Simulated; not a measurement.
Geometry relaxation, with input and output: SiNH₃ClO

The run: geometry relaxation of SiNH₃ClO, multiplicity 2, SMILES [NH][SiH](O)Cl. Method and program: B3LYP/def2-SVP, UKS.

The geometry comes from this level: PBE0-D4/def2-TZVP. Figures and captions count atoms from 1; the log counts them from 0 in places.

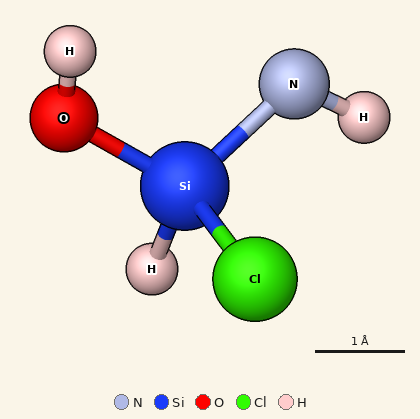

Fig. 1: The starting structure (ball-and-stick view, seen at an oblique angle). Bond lengths as drawn: Cl–Si 2.06 Å, H–N 1.02 Å, H–O 0.96 Å, H–Si 1.47 Å, N–Si 1.74 Å and O–Si 1.62 Å.

### Input file
```yaml
crystal:
  periodic: [false, false, false]
  atoms:
    - symbol: "N"
      position_ang: [-0.309900, 1.111500, -0.879100]
    - symbol: Si
      position_ang: [-0.073900, -0.114300, 0.330400]
    - symbol: O
      position_ang: [1.465600, -0.630300, 0.304800]
    - symbol: Cl
      position_ang: [-1.390000, -1.593900, -0.221000]
    - symbol: H
      position_ang: [-1.151500, 1.677300, -0.756300]
    - symbol: H
      position_ang: [-0.348600, 0.280200, 1.724700]
    - symbol: H
      position_ang: [1.869600, -0.798400, -0.549200]
basis:
  gaussian:
    orbitals: def2-SVP
magnetization:
  spin_polarized: true
  initial_magnetization: 1
hamiltonian:
  xc: {name: B3LYP}
relax: {}
```

Hardware: 1 thread of Intel Xeon (Granite Rapids), 32 GiB of memory available, shared host.

Run as:
```bash
dft run molecule.yaml --threads 1 --pin off --max-ram 3480MiB --events-out events.jsonl --progress --plain --runs-dir runs
```

### Log
```
The last accepted step is kept in runs//last_step.txt (removed where the run ends without a failure and the disk answers)
Functional definition: B3LYP
  name "B3LYP"
  parameter a0 = 0.2
  parameter ax = 0.72
  parameter ac = 0.81
  exchange = (1 - a0 - ax)*slater_x + ax*b88_x + a0*exact_x
  correlation = (1 - ac)*vwn_rpa_c + ac*lyp_c
806 factors; integrals over basis functions are off by at most 3.4e-4 eV
mean field evaluation 1: about -23963.2983 eV, gradient 5.6e1 eV
mean field evaluation 2: about -23892.5067 eV, gradient 1.1e2 eV
mean field evaluation 4: about -23977.4708 eV, gradient 1.8e1 eV
mean field evaluation 8: about -23978.8949 eV, gradient 4.2e-1 eV
mean field evaluation 16: about -23978.9023 eV, gradient 1.7e-3 eV
mean field -23978.90226833 eV, -881.2084048775 hartree, gradient 6.5e-5 eV, S^2 0.752937; 2 other end points of the search recorded, 0 dependent functions left out
the calculation of the forces begins
reference -23978.90248562 eV, -881.2084128625 hartree; 25, 24 occupied and 54, 55 virtual orbitals, 806 factors
relax step   1: F+E_penalty+E_count = -23978.90226833 eV  Δ(F+E_penalty+E_count) = +0.000e0 eV  max|allowed force component| = 6.588e-1 eV/Å  Δτ_max = 0.0000 Å  (45 SCF iters, accepted)
these checks for a lower state are left out or cut short: starts, cluster_reference, orbital_swaps, neighbouring_geometries, increment
806 factors; integrals over basis functions are off by at most 3.4e-4 eV
mean field -23978.92229270 eV, -881.2091407595 hartree, gradient 6.2e-5 eV, S^2 0.752993; 0 other end points of the search recorded, 0 dependent functions left out
the calculation of the forces begins
reference -23978.92251102 eV, -881.2091487826 hartree; 25, 24 occupied and 54, 55 virtual orbitals, 806 factors
relax step   2: F+E_penalty+E_count = -23978.92229270 eV  Δ(F+E_penalty+E_count) = -2.002e-2 eV  max|allowed force component| = 3.798e-1 eV/Å  Δτ_max = 0.0280 Å  (31 SCF iters, accepted)
these checks for a lower state are left out or cut short: starts, cluster_reference, orbital_swaps, neighbouring_geometries, increment
806 factors; integrals over basis functions are off by at most 3.4e-4 eV
mean field evaluation 32: about -23978.9192 eV, gradient 5.6e-1 eV
mean field -23978.92567070 eV, -881.2092648986 hartree, gradient 4.1e-5 eV, S^2 0.753017; 0 other end points of the search recorded, 0 dependent functions left out
the calculation of the forces begins
reference -23978.92588912 eV, -881.2092729255 hartree; 25, 24 occupied and 54, 55 virtual orbitals, 806 factors
relax step   3: F+E_penalty+E_count = -23978.92567070 eV  Δ(F+E_penalty+E_count) = -3.378e-3 eV  max|allowed force component| = 9.484e-2 eV/Å  Δτ_max = 0.0087 Å  (38 SCF iters, accepted)
these checks for a lower state are left out or cut short: starts, cluster_reference, orbital_swaps, neighbouring_geometries, increment
806 factors; integrals over basis functions are off by at most 3.4e-4 eV
mean field -23978.92583246 eV, -881.2092708433 hartree, gradient 6.5e-5 eV, S^2 0.753015; 0 other end points of the search recorded, 0 dependent functions left out
the calculation of the forces begins
reference -23978.92605069 eV, -881.2092788630 hartree; 25, 24 occupied and 54, 55 virtual orbitals, 806 factors
relax step   4: F+E_penalty+E_count = -23978.92583246 eV  Δ(F+E_penalty+E_count) = -1.618e-4 eV  max|allowed force component| = 4.683e-2 eV/Å  Δτ_max = 0.0133 Å  (35 SCF iters, accepted)
these checks for a lower state are left out or cut short: starts, cluster_reference, orbital_swaps, neighbouring_geometries, increment
806 factors; integrals over basis functions are off by at most 3.5e-4 eV
mean field -23978.92607094 eV, -881.2092796072 hartree, gradient 2.0e-5 eV, S^2 0.753016; 0 other end points of the search recorded, 0 dependent functions left out
the calculation of the forces begins
reference -23978.92628929 eV, -881.2092876315 hartree; 25, 24 occupied and 54, 55 virtual orbitals, 806 factors
relax step   5: F+E_penalty+E_count = -23978.92607094 eV  Δ(F+E_penalty+E_count) = -2.385e-4 eV  max|allowed force component| = 9.239e-3 eV/Å  Δτ_max = 0.0074 Å  (31 SCF iters, accepted)
806 factors; integrals over basis functions are off by at most 3.5e-4 eV
mean field evaluation 64: about -23978.9258 eV, gradient 5.3e-2 eV
```

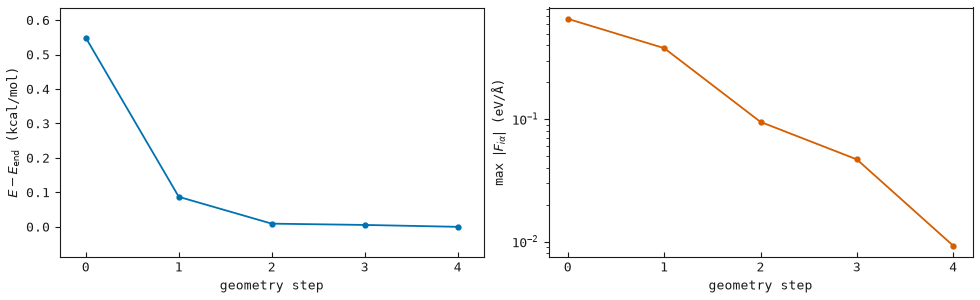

Fig. 2: Progress of the relaxation, step by step (the first geometry is step 0 here and step 1 in the log).

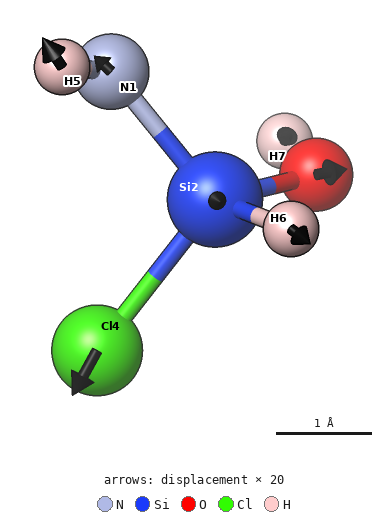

Fig. 3: The starting structure with the displacements as black arrows, magnified 20 times (ball-and-stick view, seen at a tilt). The two geometries are laid on each other by the best rigid fit. The largest move after the best rigid fit is that of Cl4, 0.028 Å. Largest moves by element: Cl 0.028 Å, H 0.020 Å, O 0.020 Å, N 0.013 Å, Si 0.010 Å. Among the contacts that change: Si2–Cl4 2.056 → 2.085 Å, Si2–O3 1.624 → 1.648 Å, N1–Si2 1.738 → 1.753 Å, N1–H5 1.022 → 1.030 Å. After 4 geometry steps the energy has fallen by 0.55 kcal/mol. The largest force component goes from 0.66 to 0.0092 eV/Å. (Atoms are counted from 1 in the order of the input.)

```
mean field -23978.92607094 eV, -881.2092796072 hartree, gradient 2.0e-5 eV, S^2 0.753016; 3 other end points of the search recorded, 0 dependent functions left out
the calculation of the forces begins
reference -23978.92628929 eV, -881.2092876315 hartree; 25, 24 occupied and 54, 55 virtual orbitals, 806 factors
Total energy: -23978.92628929 eV, -881.2092876315 hartree
Atom 0 at    -0.311880     1.118189    -0.889613 Å, force    -0.000691     0.002672    -0.002432 eV/Å
Atom 1 at    -0.077963    -0.110195     0.338665 Å, force     0.005947    -0.009239    -0.000377 eV/Å
Atom 2 at     1.484175    -0.634246     0.309813 Å, force     0.001386    -0.002556    -0.003624 eV/Å
Atom 3 at    -1.408762    -1.614302    -0.222836 Å, force     0.000249     0.004679     0.004351 eV/Å
Atom 4 at    -1.156012     1.694807    -0.765737 Å, force    -0.000270     0.000350     0.000301 eV/Å
Atom 5 at    -0.349100     0.277063     1.739446 Å, force    -0.004200    -0.000362    -0.002227 eV/Å
Atom 6 at     1.880841    -0.799217    -0.555436 Å, force    -0.002420     0.004455     0.004008 eV/Å
Dipole moment:    -0.027636     0.222126    -0.037099 e Å
```

### Trajectory as extended XYZ (Å, eV, eV/Å), 5 frames, from step=1 to step=5
```
7
Properties=species:S:1:pos:R:3:forces:R:3 step=1 energy=-23978.90227
N    -0.3099    1.1115   -0.8791    0.1996   0.0816  -0.2911
Si   -0.0739   -0.1143    0.3304   -0.3794   0.3887   0.3737
O     1.4656   -0.6303    0.3048    0.6588  -0.2159   0.2313
Cl   -1.3900   -1.5939   -0.2210   -0.3646  -0.4138  -0.1503
H    -1.1515    1.6773   -0.7563   -0.2647   0.2037   0.0149
H    -0.3486    0.2802    1.7247   -0.0146   0.0162   0.0877
H     1.8696   -0.7984   -0.5492    0.1649  -0.0605  -0.2662
7
Properties=species:S:1:pos:R:3:forces:R:3 step=2 energy=-23978.92229
N    -0.3117    1.1164   -0.8828    0.0491   0.0673  -0.1442
Si   -0.0740   -0.1118    0.3343   -0.3798   0.0474   0.1361
O     1.4754   -0.6321    0.3063    0.3719  -0.1316   0.0548
Cl   -1.4089   -1.6143   -0.2236    0.0006  -0.0020  -0.0002
H    -1.1547    1.6909   -0.7613   -0.0725   0.0473   0.0080
H    -0.3476    0.2822    1.7327   -0.0026  -0.0157   0.0127
H     1.8828   -0.7992   -0.5514    0.0334  -0.0126  -0.0672
7
Properties=species:S:1:pos:R:3:forces:R:3 step=3 energy=-23978.92567
N    -0.3144    1.1194   -0.8869    0.0128   0.0292  -0.0387
Si   -0.0755   -0.1086    0.3380   -0.0948  -0.0298   0.0150
O     1.4823   -0.6364    0.3066    0.0806  -0.0136   0.0233
Cl   -1.4101   -1.6120   -0.2218    0.0093   0.0130   0.0036
H    -1.1596    1.6950   -0.7672   -0.0017  -0.0055   0.0095
H    -0.3504    0.2768    1.7390    0.0160  -0.0019  -0.0068
H     1.8891   -0.8021   -0.5534   -0.0221   0.0085  -0.0059
7
Properties=species:S:1:pos:R:3:forces:R:3 step=4 energy=-23978.92583
N    -0.3105    1.1173   -0.8906   -0.0066   0.0086  -0.0104
Si   -0.0763   -0.1103    0.3376   -0.0282   0.0073   0.0468
O     1.4876   -0.6279    0.3115    0.0008  -0.0297  -0.0229
Cl   -1.4101   -1.6126   -0.2232    0.0171   0.0013   0.0005
H    -1.1552    1.6924   -0.7643   -0.0029   0.0074  -0.0043
H    -0.3502    0.2747    1.7392   -0.0002   0.0022  -0.0143
H     1.8760   -0.8015   -0.5559    0.0199   0.0028   0.0046
7
Properties=species:S:1:pos:R:3:forces:R:3 step=5 energy=-23978.92607
N    -0.3119    1.1182   -0.8896   -0.0007   0.0027  -0.0024
Si   -0.0780   -0.1102    0.3387    0.0059  -0.0092  -0.0004
O     1.4842   -0.6342    0.3098    0.0014  -0.0026  -0.0036
Cl   -1.4088   -1.6143   -0.2228    0.0002   0.0047   0.0044
H    -1.1560    1.6948   -0.7657   -0.0003   0.0003   0.0003
H    -0.3491    0.2771    1.7394   -0.0042  -0.0004  -0.0022
H     1.8808   -0.7992   -0.5554   -0.0024   0.0045   0.0040
```

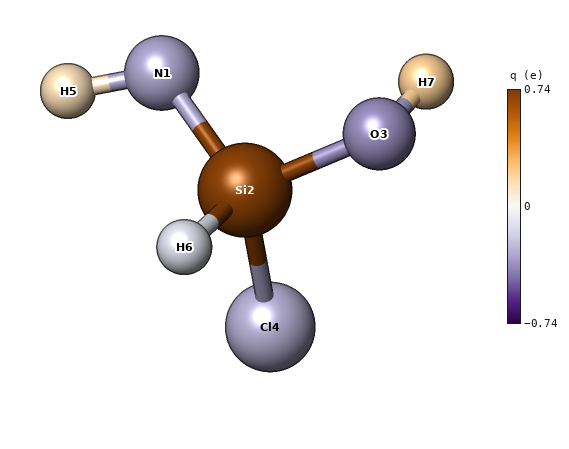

Fig. 4: Mulliken charges, as the colour of each atom (ball-and-stick view, seen at a tilt; atoms are numbered from 1 in the order of the input). By element: N −0.30, Si +0.70, O −0.37, Cl −0.27 and H −0.10 to +0.20 e.

### Key numbers

```csv
quantity,value
outcome,converged
total energy,−881.209288 hartree
basis functions,79
largest force,0.011 eV/Å
⟨S²⟩,0.753
SCF solution under orbital rotations,stable
dipole moment,1.09 D
wall time,15 s
peak memory,0.22 GiB
```
